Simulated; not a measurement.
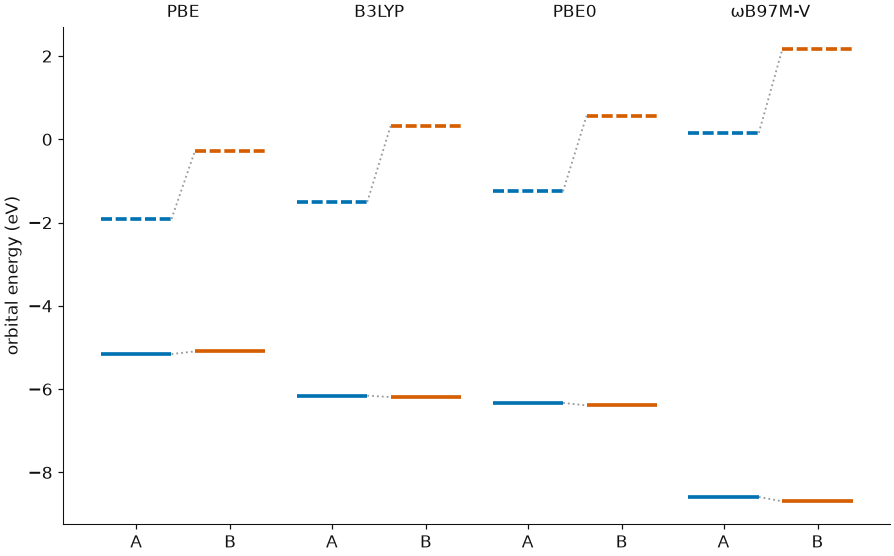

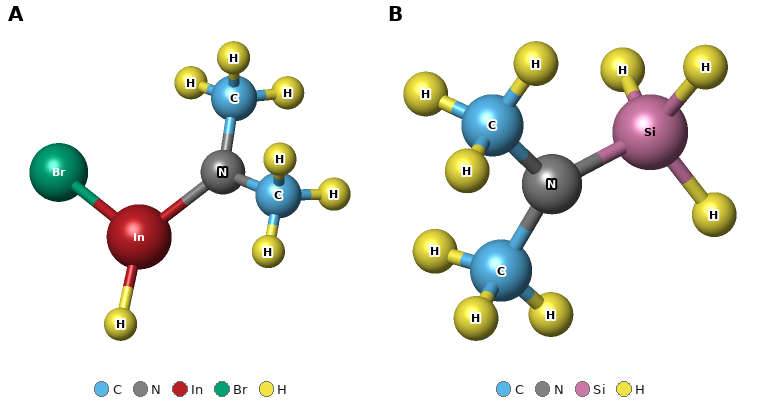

One change: A, C₂H₇BrInN (SMILES C[N](C)[InH][Br]), becomes B, C₂H₉NSi (SMILES CN(C)[SiH3]). InHBr (bound through In) on N is replaced by SiH₃. HOMO (solid) and LUMO (dashed) computed in def2-TZVPP at PBE0-D4/def2-TZVP geometries, both minima by their frequencies, gas phase. Empty levels above zero depend strongly on the basis.

What does the change do to HOMO and LUMO?

PBE: the HOMO rises by 0.06 eV, the LUMO rises by 1.64 eV, and the separation goes from 3.24 to 4.82 eV. B3LYP: the HOMO falls by 0.03 eV, the LUMO rises by 1.84 eV, and the separation goes from 4.65 to 6.52 eV. PBE0: the HOMO falls by 0.06 eV, the LUMO rises by 1.82 eV, and the separation goes from 5.08 to 6.96 eV. ωB97M-V: the HOMO falls by 0.11 eV, the LUMO rises by 2.01 eV, and the separation goes from 8.74 to 10.85 eV.

Do the functionals agree on the effect?

Not on every direction; the HOMO shift lies between −0.11 and 0.06 eV and the LUMO shift between 1.64 and 2.01 eV, while the separations themselves differ by up to 6.0 eV between functionals.

Known limits of this run: core potentials past krypton; spin-orbit coupling is left out, and with In it can shift these values; one conformer of each flexible molecule.
